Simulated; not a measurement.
## Molecular dynamics of WH2Cl5OF (part 1 of 4)

WH2Cl5OF, computed with RKS PBE/def2-SVP.

It belongs to a series of runs on one base structure; here: dynamics from the highest image of the converged band.

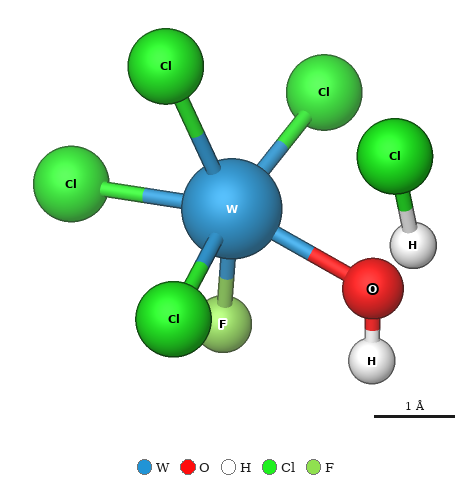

Figure 1. The structure as given in the input (ball-and-stick view, seen at a tilt). Sticks mark near contacts.

## Input file
```yaml
crystal:
  periodic: [false, false, false]
  atoms:
    - { symbol: W, position_ang: [0.207319, 0.027903, -0.029621] }
    - { symbol: O, position_ang: [-0.361562, 0.412705, 1.90402] }
    - { symbol: H, position_ang: [-1.313573, 0.608374, 2.029861] }
    - { symbol: Cl, position_ang: [2.268577, 0.176565, -1.105336] }
    - { symbol: Cl, position_ang: [-0.084785, 2.288175, -0.438459] }
    - { symbol: F, position_ang: [-1.694057, -0.197668, 0.05715] }
    - { symbol: Cl, position_ang: [0.811559, -2.031927, 0.807611] }
    - { symbol: Cl, position_ang: [-0.392085, -0.793906, -2.128879] }
    - { symbol: Cl, position_ang: [2.140475, 1.102047, 1.976791] }
    - { symbol: H, position_ang: [0.735631, 0.92553, 2.358362] }
basis:
  gaussian: { orbitals: def2-SVP }
hamiltonian:
  xc: pbe
md:
  timestep: 0.5
  n_steps: 200
  ensemble: nve
  temperature: 100.0
  initial_velocities: maxwell_boltzmann
  seed: 5966
```

Launch command:
```bash
dft run input.yaml --threads 4 --pin off --max-ram 5120MiB --backend cpu --events-out ev --progress --plain --runs-dir out
```

## Log
```
Engine: dft, aarch64-unknown-linux-gnu
Functional definition: PBE
  parameter kappa = 0.804
  parameter beta = 0.06672455060314922
  exchange = pbe_x(kappa = kappa, mu = beta*pi^2/3)
  correlation = pbe_c(beta = beta)
1689 factors; their error is unknown
mean field evaluation 1: about -69178.7411 eV, gradient 7.4e1 eV
mean field evaluation 2: about -68840.6901 eV, gradient 3.6e2 eV
mean field evaluation 4: about -69183.2838 eV, gradient 5.1e1 eV
mean field evaluation 8: about -69189.5162 eV, gradient 2.8e0 eV
mean field evaluation 16: about -69189.4325 eV, gradient 7.2e-2 eV
mean field -69189.43252584 eV, -2542.6647470428 hartree, gradient 4.9e-5 eV, S^2 0.000000; 0 other end points of the search recorded, 0 dependent functions left out
the calculation of the forces begins
reference -69189.43259795 eV, -2542.6647496930 hartree; 59, 59 occupied and 101, 101 virtual orbitals, 1689 factors
md step     0: t =     0.00 fs  T =   100.0 K  F+E_penalty+E_count = -69189.43252584 eV  E_kin = 0.103408 eV  conserved = -69189.32911784 eV  (36 SCF iters)
these checks for a lower state are left out or cut short: starts, cluster_reference, orbital_swaps, neighbouring_geometries, increment
1689 factors; their error is unknown
mean field evaluation 32: about -69189.4323 eV, gradient 1.1e-5 eV
mean field -69189.43234000 eV, -2542.6647402132 hartree, gradient 1.1e-5 eV, S^2 0.000000; 0 other end points of the search recorded, 0 dependent functions left out
the calculation of the forces begins
reference -69189.43241212 eV, -2542.6647428637 hartree; 59, 59 occupied and 101, 101 virtual orbitals, 1689 factors
md step     1: t =     0.50 fs  T =    99.8 K  F+E_penalty+E_count = -69189.43234000 eV  E_kin = 0.103226 eV  conserved = -69189.32911360 eV  (35 SCF iters)
[... from here on the SCF iterations and repeated set-up lines of each step are left out, up to the last step ...]
md step     2: t =     1.00 fs  T =    99.1 K  F+E_penalty+E_count = -69189.43160940 eV  E_kin = 0.102508 eV  conserved = -69189.32910145 eV  (35 SCF iters)
md step     3: t =     1.50 fs  T =    98.1 K  F+E_penalty+E_count = -69189.43052652 eV  E_kin = 0.101441 eV  conserved = -69189.32908600 eV  (35 SCF iters)
md step     4: t =     2.00 fs  T =    97.0 K  F+E_penalty+E_count = -69189.42932876 eV  E_kin = 0.100254 eV  conserved = -69189.32907440 eV  (35 SCF iters)
md step     5: t =     2.50 fs  T =    95.9 K  F+E_penalty+E_count = -69189.42819957 eV  E_kin = 0.099129 eV  conserved = -69189.32907051 eV  (35 SCF iters)
md step     6: t =     3.00 fs  T =    94.9 K  F+E_penalty+E_count = -69189.42720159 eV  E_kin = 0.098126 eV  conserved = -69189.32907580 eV  (35 SCF iters)
md step     7: t =     3.50 fs  T =    94.0 K  F+E_penalty+E_count = -69189.42625771 eV  E_kin = 0.097171 eV  conserved = -69189.32908685 eV  (35 SCF iters)
md step     8: t =     4.00 fs  T =    92.9 K  F+E_penalty+E_count = -69189.42519512 eV  E_kin = 0.096096 eV  conserved = -69189.32909868 eV  (34 SCF iters)
md step     9: t =     4.50 fs  T =    91.6 K  F+E_penalty+E_count = -69189.42382919 eV  E_kin = 0.094724 eV  conserved = -69189.32910532 eV  (35 SCF iters)
md step    10: t =     5.00 fs  T =    89.9 K  F+E_penalty+E_count = -69189.42205920 eV  E_kin = 0.092957 eV  conserved = -69189.32910209 eV  (35 SCF iters)
md step    11: t =     5.50 fs  T =    87.9 K  F+E_penalty+E_count = -69189.41993505 eV  E_kin = 0.090846 eV  conserved = -69189.32908931 eV  (35 SCF iters)
md step    12: t =     6.00 fs  T =    85.7 K  F+E_penalty+E_count = -69189.41765608 eV  E_kin = 0.088584 eV  conserved = -69189.32907174 eV  (35 SCF iters)
md step    13: t =     6.50 fs  T =    83.6 K  F+E_penalty+E_count = -69189.41549832 eV  E_kin = 0.086442 eV  conserved = -69189.32905652 eV  (35 SCF iters)
md step    14: t =     7.00 fs  T =    81.9 K  F+E_penalty+E_count = -69189.41370007 eV  E_kin = 0.084650 eV  conserved = -69189.32905038 eV  (35 SCF iters)
md step    15: t =     7.50 fs  T =    80.6 K  F+E_penalty+E_count = -69189.41236033 eV  E_kin = 0.083305 eV  conserved = -69189.32905545 eV  (35 SCF iters)
md step    16: t =     8.00 fs  T =    79.6 K  F+E_penalty+E_count = -69189.41140699 eV  E_kin = 0.082339 eV  conserved = -69189.32906847 eV  (34 SCF iters)
md step    17: t =     8.50 fs  T =    78.9 K  F+E_penalty+E_count = -69189.41064930 eV  E_kin = 0.081568 eV  conserved = -69189.32908177 eV  (34 SCF iters)
md step    18: t =     9.00 fs  T =    78.1 K  F+E_penalty+E_count = -69189.40988854 eV  E_kin = 0.080800 eV  conserved = -69189.32908876 eV  (35 SCF iters)
md step    19: t =     9.50 fs  T =    77.3 K  F+E_penalty+E_count = -69189.40902265 eV  E_kin = 0.079936 eV  conserved = -69189.32908626 eV  (34 SCF iters)
md step    20: t =    10.00 fs  T =    76.4 K  F+E_penalty+E_count = -69189.40809700 eV  E_kin = 0.079021 eV  conserved = -69189.32907567 eV  (71 SCF iters)
md step    21: t =    10.50 fs  T =    75.6 K  F+E_penalty+E_count = -69189.40728184 eV  E_kin = 0.078219 eV  conserved = -69189.32906234 eV  (34 SCF iters)
md step    22: t =    11.00 fs  T =    75.2 K  F+E_penalty+E_count = -69189.40679210 eV  E_kin = 0.077740 eV  conserved = -69189.32905230 eV  (34 SCF iters)
md step    23: t =    11.50 fs  T =    75.2 K  F+E_penalty+E_count = -69189.40679114 eV  E_kin = 0.077741 eV  conserved = -69189.32905041 eV  (34 SCF iters)
md step    24: t =    12.00 fs  T =    75.7 K  F+E_penalty+E_count = -69189.40731641 eV  E_kin = 0.078258 eV  conserved = -69189.32905810 eV  (34 SCF iters)
md step    25: t =    12.50 fs  T =    76.6 K  F+E_penalty+E_count = -69189.40825719 eV  E_kin = 0.079185 eV  conserved = -69189.32907266 eV  (34 SCF iters)
md step    26: t =    13.00 fs  T =    77.7 K  F+E_penalty+E_count = -69189.40939323 eV  E_kin = 0.080305 eV  conserved = -69189.32908860 eV  (34 SCF iters)
md step    27: t =    13.50 fs  T =    78.7 K  F+E_penalty+E_count = -69189.41048012 eV  E_kin = 0.081380 eV  conserved = -69189.32910010 eV  (34 SCF iters)
md step    28: t =    14.00 fs  T =    79.5 K  F+E_penalty+E_count = -69189.41134718 eV  E_kin = 0.082245 eV  conserved = -69189.32910202 eV  (34 SCF iters)
md step    29: t =    14.50 fs  T =    80.1 K  F+E_penalty+E_count = -69189.41197072 eV  E_kin = 0.082877 eV  conserved = -69189.32909403 eV  (34 SCF iters)
md step    30: t =    15.00 fs  T =    80.7 K  F+E_penalty+E_count = -69189.41248034 eV  E_kin = 0.083400 eV  conserved = -69189.32908034 eV  (33 SCF iters)
md step    31: t =    15.50 fs  T =    81.3 K  F+E_penalty+E_count = -69189.41309193 eV  E_kin = 0.084024 eV  conserved = -69189.32906833 eV  (33 SCF iters)
md step    32: t =    16.00 fs  T =    82.1 K  F+E_penalty+E_count = -69189.41399349 eV  E_kin = 0.084929 eV  conserved = -69189.32906475 eV  (33 SCF iters)
md step    33: t =    16.50 fs  T =    83.3 K  F+E_penalty+E_count = -69189.41524199 eV  E_kin = 0.086170 eV  conserved = -69189.32907196 eV  (34 SCF iters)
md step    34: t =    17.00 fs  T =    84.8 K  F+E_penalty+E_count = -69189.41672776 eV  E_kin = 0.087641 eV  conserved = -69189.32908646 eV  (34 SCF iters)
md step    35: t =    17.50 fs  T =    86.2 K  F+E_penalty+E_count = -69189.41822753 eV  E_kin = 0.089127 eV  conserved = -69189.32910097 eV  (34 SCF iters)
md step    36: t =    18.00 fs  T =    87.4 K  F+E_penalty+E_count = -69189.41951699 eV  E_kin = 0.090409 eV  conserved = -69189.32910827 eV  (35 SCF iters)
md step    37: t =    18.50 fs  T =    88.4 K  F+E_penalty+E_count = -69189.42048322 eV  E_kin = 0.091378 eV  conserved = -69189.32910486 eV  (35 SCF iters)
md step    38: t =    19.00 fs  T =    89.1 K  F+E_penalty+E_count = -69189.42118183 eV  E_kin = 0.092090 eV  conserved = -69189.32909163 eV  (35 SCF iters)
md step    39: t =    19.50 fs  T =    89.7 K  F+E_penalty+E_count = -69189.42181896 eV  E_kin = 0.092745 eV  conserved = -69189.32907390 eV  (35 SCF iters)
md step    40: t =    20.00 fs  T =    90.5 K  F+E_penalty+E_count = -69189.42267095 eV  E_kin = 0.093613 eV  conserved = -69189.32905844 eV  (35 SCF iters)
md step    41: t =    20.50 fs  T =    91.8 K  F+E_penalty+E_count = -69189.42398102 eV  E_kin = 0.094931 eV  conserved = -69189.32905028 eV  (35 SCF iters)
md step    42: t =    21.00 fs  T =    93.6 K  F+E_penalty+E_count = -69189.42587662 eV  E_kin = 0.096825 eV  conserved = -69189.32905177 eV  (35 SCF iters)
md step    43: t =    21.50 fs  T =    96.0 K  F+E_penalty+E_count = -69189.42833444 eV  E_kin = 0.099273 eV  conserved = -69189.32906167 eV  (35 SCF iters)
md step    44: t =    22.00 fs  T =    98.8 K  F+E_penalty+E_count = -69189.43120412 eV  E_kin = 0.102129 eV  conserved = -69189.32907467 eV  (35 SCF iters)
md step    45: t =    22.50 fs  T =   101.7 K  F+E_penalty+E_count = -69189.43428360 eV  E_kin = 0.105199 eV  conserved = -69189.32908471 eV  (35 SCF iters)
md step    46: t =    23.00 fs  T =   104.8 K  F+E_penalty+E_count = -69189.43741270 eV  E_kin = 0.108325 eV  conserved = -69189.32908741 eV  (35 SCF iters)
md step    47: t =    23.50 fs  T =   107.8 K  F+E_penalty+E_count = -69189.44054616 eV  E_kin = 0.111465 eV  conserved = -69189.32908151 eV  (35 SCF iters)
md step    48: t =    24.00 fs  T =   110.9 K  F+E_penalty+E_count = -69189.44377242 eV  E_kin = 0.114702 eV  conserved = -69189.32907022 eV  (35 SCF iters)
md step    49: t =    24.50 fs  T =   114.3 K  F+E_penalty+E_count = -69189.44726324 eV  E_kin = 0.118204 eV  conserved = -69189.32905971 eV  (35 SCF iters)
md step    50: t =    25.00 fs  T =   118.1 K  F+E_penalty+E_count = -69189.45117713 eV  E_kin = 0.122121 eV  conserved = -69189.32905635 eV  (34 SCF iters)
md step    51: t =    25.50 fs  T =   122.3 K  F+E_penalty+E_count = -69189.45556507 eV  E_kin = 0.126503 eV  conserved = -69189.32906249 eV  (34 SCF iters)
md step    52: t =    26.00 fs  T =   126.9 K  F+E_penalty+E_count = -69189.46033337 eV  E_kin = 0.131258 eV  conserved = -69189.32907514 eV  (34 SCF iters)
md step    53: t =    26.50 fs  T =   131.7 K  F+E_penalty+E_count = -69189.46528535 eV  E_kin = 0.136197 eV  conserved = -69189.32908872 eV  (35 SCF iters)
md step    54: t =    27.00 fs  T =   136.5 K  F+E_penalty+E_count = -69189.47021442 eV  E_kin = 0.141118 eV  conserved = -69189.32909665 eV  (34 SCF iters)
md step    55: t =    27.50 fs  T =   141.1 K  F+E_penalty+E_count = -69189.47500143 eV  E_kin = 0.145906 eV  conserved = -69189.32909579 eV  (34 SCF iters)
md step    56: t =    28.00 fs  T =   145.6 K  F+E_penalty+E_count = -69189.47966220 eV  E_kin = 0.150575 eV  conserved = -69189.32908724 eV  (34 SCF iters)
md step    57: t =    28.50 fs  T =   150.1 K  F+E_penalty+E_count = -69189.48432828 eV  E_kin = 0.155252 eV  conserved = -69189.32907618 eV  (35 SCF iters)
md step    58: t =    29.00 fs  T =   154.8 K  F+E_penalty+E_count = -69189.48917344 eV  E_kin = 0.160106 eV  conserved = -69189.32906793 eV  (35 SCF iters)
md step    59: t =    29.50 fs  T =   159.8 K  F+E_penalty+E_count = -69189.49432750 eV  E_kin = 0.165261 eV  conserved = -69189.32906652 eV  (34 SCF iters)
md step    60: t =    30.00 fs  T =   165.1 K  F+E_penalty+E_count = -69189.49981181 eV  E_kin = 0.170739 eV  conserved = -69189.32907247 eV  (35 SCF iters)
md step    61: t =    30.50 fs  T =   170.6 K  F+E_penalty+E_count = -69189.50552582 eV  E_kin = 0.176442 eV  conserved = -69189.32908431 eV  (35 SCF iters)
md step    62: t =    31.00 fs  T =   176.2 K  F+E_penalty+E_count = -69189.51128278 eV  E_kin = 0.182186 eV  conserved = -69189.32909636 eV  (84 SCF iters)
md step    63: t =    31.50 fs  T =   181.6 K  F+E_penalty+E_count = -69189.51689101 eV  E_kin = 0.187788 eV  conserved = -69189.32910312 eV  (35 SCF iters)
md step    64: t =    32.00 fs  T =   186.8 K  F+E_penalty+E_count = -69189.52224090 eV  E_kin = 0.193140 eV  conserved = -69189.32910064 eV  (34 SCF iters)
md step    65: t =    32.50 fs  T =   191.7 K  F+E_penalty+E_count = -69189.52736503 eV  E_kin = 0.198276 eV  conserved = -69189.32908910 eV  (34 SCF iters)
md step    66: t =    33.00 fs  T =   196.7 K  F+E_penalty+E_count = -69189.53243675 eV  E_kin = 0.203364 eV  conserved = -69189.32907280 eV  (34 SCF iters)
md step    67: t =    33.50 fs  T =   201.8 K  F+E_penalty+E_count = -69189.53770120 eV  E_kin = 0.208642 eV  conserved = -69189.32905940 eV  (33 SCF iters)
md step    68: t =    34.00 fs  T =   207.2 K  F+E_penalty+E_count = -69189.54336114 eV  E_kin = 0.214306 eV  conserved = -69189.32905562 eV  (34 SCF iters)
md step    69: t =    34.50 fs  T =   213.1 K  F+E_penalty+E_count = -69189.54947349 eV  E_kin = 0.220409 eV  conserved = -69189.32906404 eV  (34 SCF iters)
md step    70: t =    35.00 fs  T =   219.4 K  F+E_penalty+E_count = -69189.55590909 eV  E_kin = 0.226827 eV  conserved = -69189.32908169 eV  (35 SCF iters)
md step    71: t =    35.50 fs  T =   225.6 K  F+E_penalty+E_count = -69189.56239899 eV  E_kin = 0.233298 eV  conserved = -69189.32910145 eV  (35 SCF iters)
md step    72: t =    36.00 fs  T =   231.6 K  F+E_penalty+E_count = -69189.56864478 eV  E_kin = 0.239529 eV  conserved = -69189.32911557 eV  (33 SCF iters)
md step    73: t =    36.50 fs  T =   237.2 K  F+E_penalty+E_count = -69189.57443744 eV  E_kin = 0.245318 eV  conserved = -69189.32911940 eV  (34 SCF iters)
md step    74: t =    37.00 fs  T =   242.4 K  F+E_penalty+E_count = -69189.57972925 eV  E_kin = 0.250616 eV  conserved = -69189.32911336 eV  (34 SCF iters)
md step    75: t =    37.50 fs  T =   247.1 K  F+E_penalty+E_count = -69189.58462941 eV  E_kin = 0.255528 eV  conserved = -69189.32910154 eV  (33 SCF iters)
md step    76: t =    38.00 fs  T =   251.7 K  F+E_penalty+E_count = -69189.58933510 eV  E_kin = 0.260244 eV  conserved = -69189.32909070 eV  (33 SCF iters)
md step    77: t =    38.50 fs  T =   256.2 K  F+E_penalty+E_count = -69189.59402802 eV  E_kin = 0.264942 eV  conserved = -69189.32908646 eV  (33 SCF iters)
md step    78: t =    39.00 fs  T =   260.8 K  F+E_penalty+E_count = -69189.59878358 eV  E_kin = 0.269692 eV  conserved = -69189.32909140 eV  (34 SCF iters)
md step    79: t =    39.50 fs  T =   265.4 K  F+E_penalty+E_count = -69189.60352721 eV  E_kin = 0.274422 eV  conserved = -69189.32910490 eV  (34 SCF iters)
md step    80: t =    40.00 fs  T =   269.7 K  F+E_penalty+E_count = -69189.60805167 eV  E_kin = 0.278930 eV  conserved = -69189.32912181 eV  (34 SCF iters)
md step    81: t =    40.50 fs  T =   273.6 K  F+E_penalty+E_count = -69189.61209428 eV  E_kin = 0.282959 eV  conserved = -69189.32913549 eV  (34 SCF iters)
md step    82: t =    41.00 fs  T =   276.9 K  F+E_penalty+E_count = -69189.61544096 eV  E_kin = 0.286301 eV  conserved = -69189.32914011 eV  (33 SCF iters)
md step    83: t =    41.50 fs  T =   279.4 K  F+E_penalty+E_count = -69189.61801581 eV  E_kin = 0.288882 eV  conserved = -69189.32913336 eV  (34 SCF iters)
md step    84: t =    42.00 fs  T =   281.2 K  F+E_penalty+E_count = -69189.61991658 eV  E_kin = 0.290798 eV  conserved = -69189.32911856 eV  (34 SCF iters)
md step    85: t =    42.50 fs  T =   282.6 K  F+E_penalty+E_count = -69189.62137402 eV  E_kin = 0.292273 eV  conserved = -69189.32910119 eV  (34 SCF iters)
md step    86: t =    43.00 fs  T =   283.9 K  F+E_penalty+E_count = -69189.62266074 eV  E_kin = 0.293573 eV  conserved = -69189.32908816 eV  (34 SCF iters)
md step    87: t =    43.50 fs  T =   285.2 K  F+E_penalty+E_count = -69189.62398917 eV  E_kin = 0.294906 eV  conserved = -69189.32908305 eV  (34 SCF iters)
md step    88: t =    44.00 fs  T =   286.6 K  F+E_penalty+E_count = -69189.62545583 eV  E_kin = 0.296371 eV  conserved = -69189.32908485 eV  (34 SCF iters)
md step    89: t =    44.50 fs  T =   288.1 K  F+E_penalty+E_count = -69189.62705559 eV  E_kin = 0.297967 eV  conserved = -69189.32908881 eV  (35 SCF iters)
md step    90: t =    45.00 fs  T =   289.8 K  F+E_penalty+E_count = -69189.62875133 eV  E_kin = 0.299662 eV  conserved = -69189.32908954 eV  (35 SCF iters)
md step    91: t =    45.50 fs  T =   291.5 K  F+E_penalty+E_count = -69189.63055445 eV  E_kin = 0.301470 eV  conserved = -69189.32908412 eV  (35 SCF iters)
md step    92: t =    46.00 fs  T =   293.5 K  F+E_penalty+E_count = -69189.63257048 eV  E_kin = 0.303497 eV  conserved = -69189.32907302 eV  (35 SCF iters)
md step    93: t =    46.50 fs  T =   295.8 K  F+E_penalty+E_count = -69189.63499013 eV  E_kin = 0.305930 eV  conserved = -69189.32906010 eV  (34 SCF iters)
md step    94: t =    47.00 fs  T =   298.8 K  F+E_penalty+E_count = -69189.63803084 eV  E_kin = 0.308981 eV  conserved = -69189.32904992 eV  (35 SCF iters)
md step    95: t =    47.50 fs  T =   302.5 K  F+E_penalty+E_count = -69189.64186007 eV  E_kin = 0.312813 eV  conserved = -69189.32904678 eV  (35 SCF iters)
md step    96: t =    48.00 fs  T =   307.0 K  F+E_penalty+E_count = -69189.64652871 eV  E_kin = 0.317476 eV  conserved = -69189.32905277 eV  (35 SCF iters)
md step    97: t =    48.50 fs  T =   312.2 K  F+E_penalty+E_count = -69189.65194067 eV  E_kin = 0.322874 eV  conserved = -69189.32906659 eV  (35 SCF iters)
md step    98: t =    49.00 fs  T =   317.9 K  F+E_penalty+E_count = -69189.65787057 eV  E_kin = 0.328786 eV  conserved = -69189.32908497 eV  (35 SCF iters)
md step    99: t =    49.50 fs  T =   323.9 K  F+E_penalty+E_count = -69189.66402078 eV  E_kin = 0.334918 eV  conserved = -69189.32910250 eV  (35 SCF iters)
md step   100: t =    50.00 fs  T =   329.8 K  F+E_penalty+E_count = -69189.67010316 eV  E_kin = 0.340988 eV  conserved = -69189.32911478 eV  (34 SCF iters)
md step   101: t =    50.50 fs  T =   335.4 K  F+E_penalty+E_count = -69189.67591067 eV  E_kin = 0.346791 eV  conserved = -69189.32911983 eV  (34 SCF iters)
md step   102: t =    51.00 fs  T =   340.6 K  F+E_penalty+E_count = -69189.68135051 eV  E_kin = 0.352232 eV  conserved = -69189.32911886 eV  (34 SCF iters)
md step   103: t =    51.50 fs  T =   345.5 K  F+E_penalty+E_count = -69189.68642310 eV  E_kin = 0.357306 eV  conserved = -69189.32911670 eV  (34 SCF iters)
md step   104: t =    52.00 fs  T =   350.1 K  F+E_penalty+E_count = -69189.69115373 eV  E_kin = 0.362036 eV  conserved = -69189.32911817 eV  (34 SCF iters)
md step   105: t =    52.50 fs  T =   354.3 K  F+E_penalty+E_count = -69189.69551833 eV  E_kin = 0.366393 eV  conserved = -69189.32912545 eV  (34 SCF iters)
md step   106: t =    53.00 fs  T =   358.1 K  F+E_penalty+E_count = -69189.69940788 eV  E_kin = 0.370271 eV  conserved = -69189.32913685 eV  (34 SCF iters)
md step   107: t =    53.50 fs  T =   361.2 K  F+E_penalty+E_count = -69189.70265650 eV  E_kin = 0.373510 eV  conserved = -69189.32914690 eV  (34 SCF iters)
```

A run of the PBE/def2-SVP dynamics calculation behind this (10 atoms in its input) took 10 min on 4 threads of Arm Neoverse V2, with a peak memory of 0.32 GiB. The host was shared with other jobs. The program was a development build.
